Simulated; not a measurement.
# Ge64H (charge +1): geometry relaxation (part 1 of 2)

- system: Ge64H (defect cell, 65 atoms in the cell, total charge +1)
- method: DFT, PBEsol, PAW, plane waves

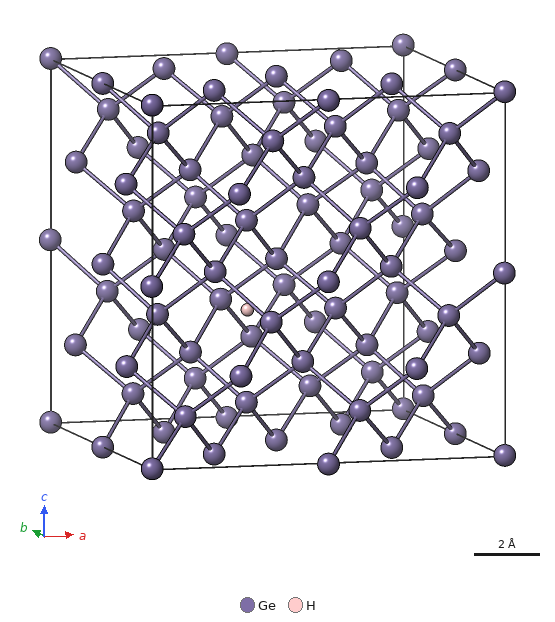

Figure 1. The structure as given in the input (ball-and-stick view of the cell of the calculation, seen slightly off an axis). An atom can appear more than once, as a periodic image.

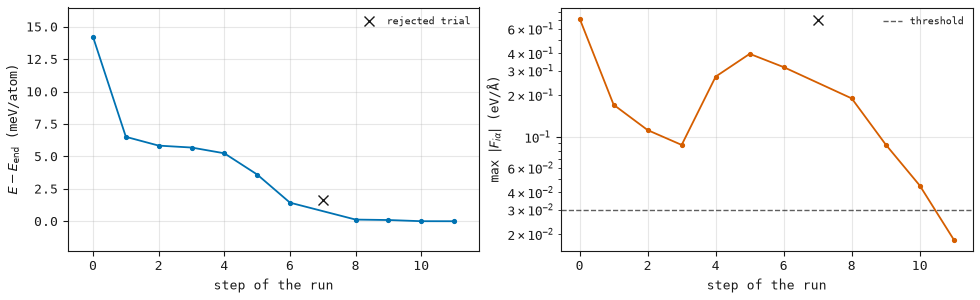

Figure 2. Progress of the relaxation, step by step (the first geometry is step 0 here and step 1 in the log).

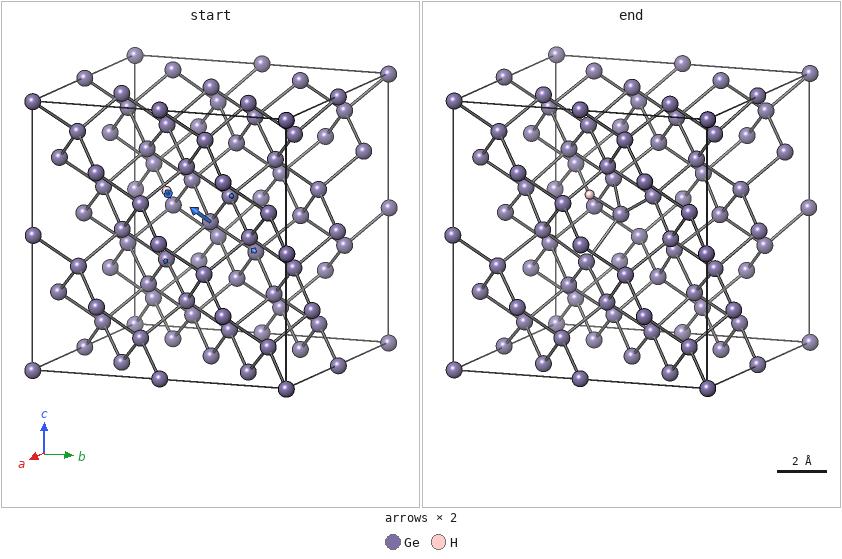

Figure 3. Before (left) and after (right) the relaxation, at one scale (ball-and-stick view of the cell of the calculation (origin shifted), seen slightly off an axis). The blue arrows give the displacements, magnified 2 times. The largest move is that of Ge35, 0.59 Å. By element the largest moves are Ge 0.59 Å, H 0.27 Å. The cell doesn't change. Among the contacts that change: Ge35–H65 2.459 → 1.644 Å, Ge11–Ge35 2.493 → 2.932 Å, Ge7–Ge44 2.364 → 2.464 Å, Ge10–Ge34 2.393 → 2.469 Å. New bonds form: Ge35–H65 (2.46 → 1.64 Å). Among the angles that change: Ge35–Ge25–Ge53 109.0° → 92.3°, Ge8–Ge43–Ge35 108.9° → 92.7°, Ge18–Ge57–Ge35 108.4° → 92.2°. After 11 geometry steps the energy has fallen by 14.2 meV per atom. The largest force component goes from 0.71 to 0.018 eV/Å. The line search rejected the trial step at point 7 (counted from 0) and went back. (Atoms are counted from 1 in the order of the input.)

The input that produced these results follows, with the program's output.

**The input**
```yaml
crystal:
  lattice:
    - [11.351184, 0.000000, 0.000000]
    - [0.000000, 11.351184, 0.000000]
    - [0.000000, 0.000000, 11.351184]
  atoms:
    - { symbol: Ge, position: [0.999404, 0.001375, 0.002514] }
    - { symbol: Ge, position: [0.997895, 0.000387, 0.504008] }
    - { symbol: Ge, position: [0.003462, 0.502656, 0.997773] }
    - { symbol: Ge, position: [0.003608, 0.501081, 0.501075] }
    - { symbol: Ge, position: [0.498852, 0.999268, 0.997451] }
    - { symbol: Ge, position: [0.499741, 0.002859, 0.498084] }
    - { symbol: Ge, position: [0.496253, 0.503497, 0.999084] }
    - { symbol: Ge, position: [0.496381, 0.502679, 0.497813] }
    - { symbol: Ge, position: [0.128294, 0.123108, 0.125813] }
    - { symbol: Ge, position: [0.124089, 0.121916, 0.627726] }
    - { symbol: Ge, position: [0.124806, 0.625899, 0.124678] }
    - { symbol: Ge, position: [0.125564, 0.623319, 0.627286] }
    - { symbol: Ge, position: [0.624772, 0.128238, 0.123699] }
    - { symbol: Ge, position: [0.624975, 0.124961, 0.624805] }
    - { symbol: Ge, position: [0.626317, 0.624416, 0.127633] }
    - { symbol: Ge, position: [0.621109, 0.626241, 0.626000] }
    - { symbol: Ge, position: [0.247273, 0.252113, 0.001778] }
    - { symbol: Ge, position: [0.249010, 0.247654, 0.503846] }
    - { symbol: Ge, position: [0.247672, 0.747730, 0.998264] }
    - { symbol: Ge, position: [0.250817, 0.754148, 0.499871] }
    - { symbol: Ge, position: [0.750698, 0.250569, 0.001388] }
    - { symbol: Ge, position: [0.748129, 0.247795, 0.500009] }
    - { symbol: Ge, position: [0.751173, 0.749317, 0.001200] }
    - { symbol: Ge, position: [0.750136, 0.749661, 0.498936] }
    - { symbol: Ge, position: [0.373881, 0.374000, 0.124095] }
    - { symbol: Ge, position: [0.374861, 0.376908, 0.623864] }
    - { symbol: Ge, position: [0.373208, 0.876371, 0.125566] }
    - { symbol: Ge, position: [0.375162, 0.879597, 0.623429] }
    - { symbol: Ge, position: [0.876412, 0.377529, 0.123011] }
    - { symbol: Ge, position: [0.873527, 0.376273, 0.622819] }
    - { symbol: Ge, position: [0.875587, 0.875570, 0.124124] }
    - { symbol: Ge, position: [0.873654, 0.874930, 0.624901] }
    - { symbol: Ge, position: [0.250480, 0.998672, 0.248485] }
    - { symbol: Ge, position: [0.246956, 0.000767, 0.748768] }
    - { symbol: Ge, position: [0.250934, 0.497663, 0.250630] }
    - { symbol: Ge, position: [0.250647, 0.500444, 0.751337] }
    - { symbol: Ge, position: [0.749696, 0.000476, 0.250528] }
    - { symbol: Ge, position: [0.750839, 0.998990, 0.748032] }
    - { symbol: Ge, position: [0.750778, 0.495343, 0.252287] }
    - { symbol: Ge, position: [0.751180, 0.499745, 0.751609] }
    - { symbol: Ge, position: [0.373078, 0.125975, 0.376177] }
    - { symbol: Ge, position: [0.376963, 0.123858, 0.874609] }
    - { symbol: Ge, position: [0.373190, 0.624678, 0.375430] }
    - { symbol: Ge, position: [0.376180, 0.623175, 0.878046] }
    - { symbol: Ge, position: [0.875642, 0.123489, 0.376151] }
    - { symbol: Ge, position: [0.878069, 0.122366, 0.876894] }
    - { symbol: Ge, position: [0.873130, 0.623263, 0.374853] }
    - { symbol: Ge, position: [0.877074, 0.623834, 0.876300] }
    - { symbol: Ge, position: [0.998727, 0.249707, 0.251888] }
    - { symbol: Ge, position: [0.996120, 0.247271, 0.753904] }
    - { symbol: Ge, position: [0.997789, 0.751598, 0.247123] }
    - { symbol: Ge, position: [0.999661, 0.751112, 0.749822] }
    - { symbol: Ge, position: [0.498216, 0.249946, 0.247367] }
    - { symbol: Ge, position: [0.501243, 0.249328, 0.753537] }
    - { symbol: Ge, position: [0.497665, 0.751504, 0.252256] }
    - { symbol: Ge, position: [0.499454, 0.747440, 0.751130] }
    - { symbol: Ge, position: [0.121663, 0.373573, 0.374984] }
    - { symbol: Ge, position: [0.124677, 0.376916, 0.873428] }
    - { symbol: Ge, position: [0.122743, 0.872658, 0.374480] }
    - { symbol: Ge, position: [0.126549, 0.875199, 0.874136] }
    - { symbol: Ge, position: [0.626795, 0.374226, 0.373601] }
    - { symbol: Ge, position: [0.626164, 0.374126, 0.873402] }
    - { symbol: Ge, position: [0.626167, 0.878977, 0.373116] }
    - { symbol: Ge, position: [0.625398, 0.876917, 0.874768] }
    - { symbol: H, position: [0.377538, 0.376448, 0.377914] }
  symmetry: { detect: false }
kpoints:
  mp_grid: { grid: [1, 1, 1], shift: [0.25, 0.25, 0.25] }
hamiltonian:
  xc: pbesol
total_charge: 1
scf:
  occupations: { method: fermi_dirac, width: 0.01 }
relax:
  f_tol: 0.03
  max_steps: 80
  escape_saddle: false
  adjacent_minimum: "off"
output:
  forces: true
  eigenvalues: true
  populations: true
  charged_corrections: { epsilon: 16 }
  write_density: true
  write_potential: true
  elf: true
  volumetric_format: npy
```

Launched with:
```bash
dft run in.yaml --threads 4 --pin off --max-ram 61750MiB --runs-dir r --events-out ev --progress --plain --backend cuda --devices 0, --max-vram 37GiB
```

**What the program printed**
```
Pseudopotentials: kind: paw
Functional definition: PBEsol
  exchange = pbesol_x
  correlation = pbesol_c
Crystal: 65 atoms, lattice volume = 1462.593 Å³
Basis set: ecut = 420 eV, 28425 PW (Γ), exchange–correlation on 160×160×160 points (8 copies of the dense FFT grid, shifted against one another)
Bands: 538, of which v1, the nominal top of the filled ones, is band 448 counted from 1 (447 counted from 0)
Symmetry: 1 space group operations
k-points: 1
Non-local potential: Ge, projectors of the file, l = 0: 2, l = 1: 2, l = 2: 3, l = 3: 1
Non-local potential: H, projectors of the file, l = 0: 2, l = 1: 1
PAW form: soft (Blöchl's): semilocal exchange-correlation on the pseudo side does not see the compensation charge
PAW frozen core: Ge, regenerated for the run's functional, and the local potential with it (the file was generated under x = pbe(κ = 0.804, μ = 0.2195149727645171), c = pbe(β = 0.06672455060314922))
PAW one-centre angular grid: Ge, 590 points (default); XC on 64 Gauss nodes
PAW one-centre angular grid: H, 110 points (default); XC on 64 Gauss nodes
Initial density: superposition of atomic densities (neutral atoms scaled as one to the charged cell's electrons: chi_scale 0, normalization atom), corrected by the library's trained network
Initial wavefunctions: pseudopotential atomic-orbital guess
Functional: x = pbesol(κ = 0.804, μ = 0.12345679012345678), c = pbesol(β = 0.046)
SCF iter   1: F=—  HF=-272244.946518 eV  |F-HF|=—  |Δ(HF+E_count)|=         —  Δρ=4.82e-3  dr2=3.01e-1  ethr=1.77e-3  ⟨swp⟩=6.0  Hψ=1914  notcnv=0  defer=1
preconditioner: auto → LDOS  [insulator: Δε(μ)=0.039 eV  Ē_g=22.408 eV  σ=0.010 eV  W_gap=0.75  n_scr=388 (ndim 8)  ℏωp=29.1 eV  f_vac=0.077  D(μ)=44.72/eV (n_scr^D=340)  ε∞_Penn≈2.7  β→1.0]
SCF iter   2: F=—  HF=-272244.915469 eV  |F-HF|=—  |Δ(HF+E_count)|=   3.10e-2  Δρ=2.49e-3  dr2=7.95e-2  ethr=3.36e-5  ⟨swp⟩=2.0  Hψ=1073  notcnv=0  defer=84
SCF iter   3: F=—  HF=-272244.882133 eV  |F-HF|=—  |Δ(HF+E_count)|=   3.33e-2  Δρ=8.61e-4  dr2=1.79e-2  ethr=8.87e-6  ⟨swp⟩=3.0  Hψ=909  notcnv=0  defer=84
SCF iter   4: F=—  HF=-272244.876633 eV  |F-HF|=—  |Δ(HF+E_count)|=   5.50e-3  Δρ=3.56e-4  dr2=5.48e-3  ethr=2.00e-6  ⟨swp⟩=2.0  Hψ=908  notcnv=0  defer=84
SCF iter   5: F=—  HF=-272244.876143 eV  |F-HF|=—  |Δ(HF+E_count)|=   4.90e-4  Δρ=1.88e-4  dr2=1.66e-3  ethr=6.11e-7  ⟨swp⟩=2.0  Hψ=525  notcnv=0  defer=84
SCF iter   6: F=—  HF=-272244.875939 eV  |F-HF|=—  |Δ(HF+E_count)|=   2.05e-4  Δρ=1.01e-4  dr2=5.37e-4  ethr=1.85e-7  ⟨swp⟩=3.0  Hψ=971  notcnv=0  defer=84
SCF iter   7: F=—  HF=-272244.875876 eV  |F-HF|=—  |Δ(HF+E_count)|=   6.27e-5  Δρ=5.00e-5  dr2=1.08e-4  ethr=6.00e-8  ⟨swp⟩=3.0  Hψ=902  notcnv=0  defer=84
SCF iter   8: F=—  HF=-272244.875851 eV  |F-HF|=—  |Δ(HF+E_count)|=   2.53e-5  Δρ=2.44e-5  dr2=3.79e-5  ethr=1.20e-8  ⟨swp⟩=2.0  Hψ=893  notcnv=0  defer=84
SCF iter   9: F=-272244.875831 eV  HF=-272244.875847 eV  |F-HF|=1.65e-5  |Δ(HF+E_count)|=   3.38e-6  Δρ=1.54e-5  dr2=1.79e-5  ethr=2.51e-9  ⟨swp⟩=16.0  Hψ=5407  notcnv=0
SCF 1 converged in 9 iterations: F = -272244.875831 eV  dr2 = 1.79e-5
  greatest PAW one-centre occupation: 0.998 electrons in one spin orbital (limit 2), on the Ge atom at site 7 (counted from 0), in its partial waves of l = 2
relax step   1: F+E_penalty+E_count = -272244.87583065 eV  Δ(F+E_penalty+E_count) = +0.000e0 eV  max|allowed force component| = 7.127e-1 eV/Å  Δτ_max = 0.0000 Å  (9 SCF iters, dr2 threshold 2.25e-5 eV, accepted)
Initial density: handed on by an earlier stage of this run
Initial wavefunctions: those handed on with the density
iter 1 solved again at ethr=1.37e-5 eV; its pass at ethr=3.10e-3 eV (dr2=1.23e-1 eV) is discarded
SCF iter   1: F=—  HF=-272245.393298 eV  |F-HF|=—  |Δ(HF+E_count)|=         —  Δρ=3.74e-3  dr2=1.29e-1  ethr=1.37e-5  ⟨swp⟩=2.0  Hψ=1608  notcnv=0  defer=84
preconditioner: auto → LDOS  [insulator: Δε(μ)=0.051 eV  Ē_g=22.328 eV  σ=0.010 eV  W_gap=0.85  n_scr=388 (ndim 8)  ℏωp=29.1 eV  f_vac=0.062  D(μ)=27.36/eV (n_scr^D=170)  ε∞_Penn≈2.7  β→1.0]
SCF iter   2: F=—  HF=-272245.384116 eV  |F-HF|=—  |Δ(HF+E_count)|=   9.18e-3  Δρ=1.04e-3  dr2=2.73e-2  ethr=1.37e-5  ⟨swp⟩=4.0  Hψ=913  notcnv=0  defer=84
SCF iter   3: F=—  HF=-272245.377964 eV  |F-HF|=—  |Δ(HF+E_count)|=   6.15e-3  Δρ=4.90e-4  dr2=9.43e-3  ethr=3.04e-6  ⟨swp⟩=3.0  Hψ=859  notcnv=0  defer=84
SCF iter   4: F=—  HF=-272245.376735 eV  |F-HF|=—  |Δ(HF+E_count)|=   1.23e-3  Δρ=2.55e-4  dr2=2.68e-3  ethr=1.05e-6  ⟨swp⟩=2.0  Hψ=523  notcnv=0  defer=84
SCF iter   5: F=—  HF=-272245.376385 eV  |F-HF|=—  |Δ(HF+E_count)|=   3.50e-4  Δρ=1.03e-4  dr2=4.60e-4  ethr=2.99e-7  ⟨swp⟩=2.0  Hψ=542  notcnv=0  defer=84
SCF iter   6: F=—  HF=-272245.376303 eV  |F-HF|=—  |Δ(HF+E_count)|=   8.22e-5  Δρ=2.68e-5  dr2=4.00e-5  ethr=5.13e-8  ⟨swp⟩=3.0  Hψ=1044  notcnv=0  defer=84
SCF iter   7: F=-272245.376287 eV  HF=-272245.376300 eV  |F-HF|=1.25e-5  |Δ(HF+E_count)|=   2.75e-6  Δρ=1.50e-5  dr2=1.36e-5  ethr=3.54e-9  ⟨swp⟩=14.0  Hψ=5227  notcnv=0
SCF 2 converged in 7 iterations: F = -272245.376287 eV  dr2 = 1.36e-5
relax step   2: F+E_penalty+E_count = -272245.37628742 eV  Δ(F+E_penalty+E_count) = -5.005e-1 eV  max|allowed force component| = 1.709e-1 eV/Å  Δτ_max = 0.0955 Å  (7 SCF iters, dr2 threshold 3.17e-5 eV, accepted)
preconditioner: auto → LDOS  [insulator: Δε(μ)=0.077 eV  Ē_g=22.328 eV  σ=0.010 eV  W_gap=0.96  n_scr=388 (ndim 8)  ℏωp=29.1 eV  f_vac=0.061  D(μ)=8.09/eV (n_scr^D=26)  ε∞_Penn≈2.7  β→1.0]
relax step   3: F+E_penalty+E_count = -272245.42037475 eV  Δ(F+E_penalty+E_count) = -4.409e-2 eV  max|allowed force component| = 1.123e-1 eV/Å  Δτ_max = 0.0700 Å  (5 SCF iters, dr2 threshold 1.83e-6 eV, accepted)
preconditioner: auto → LDOS  [insulator: Δε(μ)=0.099 eV  Ē_g=22.324 eV  σ=0.010 eV  W_gap=0.99  n_scr=388 (ndim 8)  ℏωp=29.1 eV  f_vac=0.061  D(μ)=2.84/eV (n_scr^D=6)  ε∞_Penn≈2.7  β→1.0]
relax step   4: F+E_penalty+E_count = -272245.42992920 eV  Δ(F+E_penalty+E_count) = -9.554e-3 eV  max|allowed force component| = 8.786e-2 eV/Å  Δτ_max = 0.0491 Å  (7 SCF iters, accepted)
preconditioner: auto → Resta (q_TF=auto, 2.514 Å⁻¹)  ε∞=2.7  [insulator: Δε(μ)=0.125 eV  Ē_g=22.326 eV  σ=0.010 eV  W_gap=1.00  n_scr=388 (ndim 8)  ℏωp=29.1 eV  f_vac=0.061  D(μ)=0.77/eV (n_scr^D=0)  ε∞_Penn≈2.7]
relax step   5: F+E_penalty+E_count = -272245.45885701 eV  Δ(F+E_penalty+E_count) = -2.893e-2 eV  max|allowed force component| = 2.725e-1 eV/Å  Δτ_max = 0.1290 Å  (7 SCF iters, dr2 threshold 3.33e-6 eV, accepted)
preconditioner: auto → Resta (q_TF=auto, 2.514 Å⁻¹)  ε∞=2.7  [insulator: Δε(μ)=0.159 eV  Ē_g=22.332 eV  σ=0.010 eV  W_gap=1.00  n_scr=388 (ndim 8)  ℏωp=29.1 eV  f_vac=0.061  D(μ)=0.14/eV (n_scr^D=0)  ε∞_Penn≈2.7]
relax step   6: F+E_penalty+E_count = -272245.56514719 eV  Δ(F+E_penalty+E_count) = -1.063e-1 eV  max|allowed force component| = 3.972e-1 eV/Å  Δτ_max = 0.1319 Å  (6 SCF iters, dr2 threshold 4.55e-5 eV, accepted)
preconditioner: auto → Resta (q_TF=auto, 2.514 Å⁻¹)  ε∞=2.7  [insulator: Δε(μ)=0.195 eV  Ē_g=22.333 eV  σ=0.010 eV  W_gap=1.00  n_scr=388 (ndim 8)  ℏωp=29.1 eV  f_vac=0.061  D(μ)=0.02/eV (n_scr^D=0)  ε∞_Penn≈2.7]
relax step   7: F+E_penalty+E_count = -272245.70633339 eV  Δ(F+E_penalty+E_count) = -1.412e-1 eV  max|allowed force component| = 3.187e-1 eV/Å  Δτ_max = 0.1007 Å  (5 SCF iters, dr2 threshold 1.00e-4 eV, accepted)
preconditioner: auto → Resta (q_TF=auto, 2.514 Å⁻¹)  ε∞=2.7  [insulator: Δε(μ)=0.314 eV  Ē_g=22.327 eV  σ=0.010 eV  W_gap=1.00  n_scr=388 (ndim 8)  ℏωp=29.1 eV  f_vac=0.061  D(μ)=0.00/eV (n_scr^D=0)  ε∞_Penn≈2.7]
relax step   8: F+E_penalty+E_count = -272245.69281601 eV  Δ(F+E_penalty+E_count) = +1.352e-2 eV  max|allowed force component| = 6.926e-1 eV/Å  Δτ_max = 0.1948 Å  (6 SCF iters, dr2 threshold 6.54e-5 eV, rejected (line search))
preconditioner: auto → Resta (q_TF=auto, 2.514 Å⁻¹)  ε∞=2.7  [insulator: Δε(μ)=0.209 eV  Ē_g=22.332 eV  σ=0.010 eV  W_gap=1.00  n_scr=388 (ndim 8)  ℏωp=29.1 eV  f_vac=0.061  D(μ)=0.01/eV (n_scr^D=0)  ε∞_Penn≈2.7]
relax step   9: F+E_penalty+E_count = -272245.79107805 eV  Δ(F+E_penalty+E_count) = -8.474e-2 eV  max|allowed force component| = 1.898e-1 eV/Å  Δτ_max = 0.0879 Å  (9 SCF iters, accepted)
preconditioner: auto → Resta (q_TF=auto, 2.514 Å⁻¹)  ε∞=2.7  [insulator: Δε(μ)=0.270 eV  Ē_g=22.326 eV  σ=0.010 eV  W_gap=1.00  n_scr=388 (ndim 8)  ℏωp=29.1 eV  f_vac=0.061  D(μ)=0.00/eV (n_scr^D=0)  ε∞_Penn≈2.7]
SCF iter   5: F=—  HF=-272245.793249 eV  |F-HF|=—  |Δ(HF+E_count)|=   3.45e-6  Δρ=1.92e-5  dr2=1.84e-5  ethr=1.42e-9  ⟨swp⟩=15.0  Hψ=4985  notcnv=0
SCF iter   6: F=-272245.793246 eV  HF=-272245.793247 eV  |F-HF|=1.54e-6  |Δ(HF+E_count)|=   1.42e-6  Δρ=8.33e-6  dr2=2.52e-6  ethr=1.42e-9  ⟨swp⟩=11.0  Hψ=4129  notcnv=0
SCF 10 converged in 6 iterations: F = -272245.793246 eV  dr2 = 2.52e-6
  greatest PAW one-centre occupation: 0.998 electrons in one spin orbital (limit 2), on the Ge atom at site 17 (counted from 0), in its partial waves of l = 2
relax step  10: F+E_penalty+E_count = -272245.79324566 eV  Δ(F+E_penalty+E_count) = -2.168e-3 eV  max|allowed force component| = 8.831e-2 eV/Å  Δτ_max = 0.0671 Å  (6 SCF iters, dr2 threshold 1.28e-5 eV, accepted)
SCF iter   1: F=—  HF=-272245.798043 eV  |F-HF|=—  |Δ(HF+E_count)|=         —  Δρ=6.44e-4  dr2=3.31e-3  ethr=3.78e-6  ⟨swp⟩=3.0  Hψ=772  notcnv=0  defer=84
preconditioner: auto → Resta (q_TF=auto, 2.514 Å⁻¹)  ε∞=2.7  [insulator: Δε(μ)=0.243 eV  Ē_g=22.324 eV  σ=0.010 eV  W_gap=1.00  n_scr=388 (ndim 8)  ℏωp=29.1 eV  f_vac=0.061  D(μ)=0.00/eV (n_scr^D=0)  ε∞_Penn≈2.7]
SCF iter   2: F=—  HF=-272245.797594 eV  |F-HF|=—  |Δ(HF+E_count)|=   4.49e-4  Δρ=3.37e-4  dr2=9.55e-4  ethr=3.69e-7  ⟨swp⟩=2.0  Hψ=714  notcnv=0  defer=84
SCF iter   3: F=—  HF=-272245.799284 eV  |F-HF|=—  |Δ(HF+E_count)|=   1.69e-3  Δρ=1.18e-4  dr2=1.04e-3  ethr=1.07e-7  ⟨swp⟩=2.0  Hψ=581  notcnv=0  defer=84
SCF iter   4: F=—  HF=-272245.799165 eV  |F-HF|=—  |Δ(HF+E_count)|=   1.19e-4  Δρ=2.16e-5  dr2=3.84e-5  ethr=1.07e-7  ⟨swp⟩=2.0  Hψ=550  notcnv=0  defer=84
SCF iter   5: F=—  HF=-272245.799160 eV  |F-HF|=—  |Δ(HF+E_count)|=   4.43e-6  Δρ=9.78e-6  dr2=5.21e-6  ethr=4.29e-9  ⟨swp⟩=2.0  Hψ=589  notcnv=0  defer=84
SCF iter   6: F=-272245.799160 eV  HF=-272245.799160 eV  |F-HF|=2.79e-7  |Δ(HF+E_count)|=   4.71e-7  Δρ=4.25e-6  dr2=5.11e-7  ethr=1.88e-10  ⟨swp⟩=16.0  Hψ=4800  notcnv=0
SCF 11 converged in 6 iterations: F = -272245.799160 eV  dr2 = 5.11e-7
  greatest PAW one-centre occupation: 0.998 electrons in one spin orbital (limit 2), on the Ge atom at site 52 (counted from 0), in its partial waves of l = 2
```

The PBEsol relaxation behind this (65 atoms in its input) took 48 s of wall time on one NVIDIA H100 GPU, with 4 threads of AMD EPYC 7R13. The host was shared, and the program was a development build.
